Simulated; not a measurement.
# A thicker film of NaCl (110) from two thinner ones

In a field along its normal an insulating film takes a dipole p. Written as a length, p/(ε₀AE), it should grow by 1 − 1/ε for each ångström added.

How it was computed: unnamed code, plane waves with PAW datasets (the program's set soft_2), PBEsol; rocksalt films relaxed at a bulk in-plane lattice constant near the measured one, then held in weak fields of both signs with a dipole correction (A is the cell's area, E the outer field).

```
     run  distance between the outer atoms (Å)  p/(ε₀AE) (Å)
 5 units                                 7.872         6.431
 8 units                                13.803        10.030
12 units                                21.685             ?
```

Q: Estimate the withheld value from the rows shown.

Two rows fix a line: slope = (10.030 − 6.431) / (13.803 − 7.872) = 0.6068, intercept 1.6543. That slope means ε = 1/(1 − 0.6068) = 2.54. At 21.685 it gives 0.6068 × 21.685 + 1.6543 = 14.813 Å, beyond the rows fitted. Rounding of the rows alone allows about ±0.003 Å there; two rows can't show whether the line holds.

The run itself gives 14.832 Å: a miss of +0.019 Å, or 0.1 % of the value. The length is met to within 1 %, though ε is more sensitive than the length: the two thickest films give ε = 2.56.

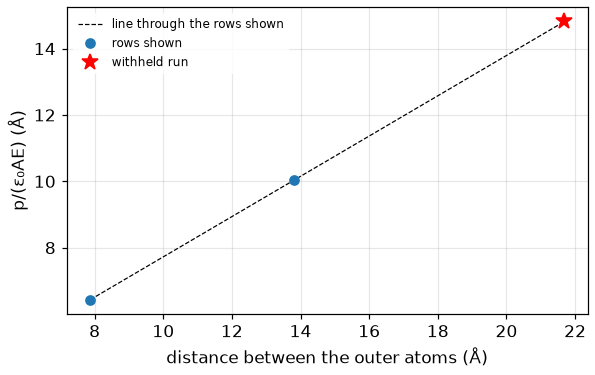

The fit and the withheld run.

**Limits.** This is the electronic response alone. A unit is one step of the cut along the normal (a plane, a pair of planes or a cell), and the layers relax along it, away from their bulk spacing where the functional's lattice constant differs from the one held.

Wall times in the study that this comes from, which may hold more runs than are used here (PBEsol, NaCl, k-mesh 8×6×1, cutoff 420 eV), all on 4 threads of Arm Neoverse V1, shared host:

| run | atoms | runs | wall time |
| --- | --- | --- | --- |
| relaxation of atoms | 10 | 3 | 45 s each |
| SCF | 10 | 3 | 18 to 20 s each |
| relaxation of atoms | 16 | 1 | 2 min |
| SCF | 16 | 3 | 43 to 47 s each |
| relaxation of atoms | 24 | 3 | 3.8 to 4.9 min each |
| SCF and DOS | 24 | 1 | 1.7 min |
| SCF | 24 | 2 | 1.7 to 1.8 min each |

[Logs are printed without paths, hosts, clocks, repeated set-up lines and the standing remarks that a program may print on its own settings, such as how far it seeks lower states.]
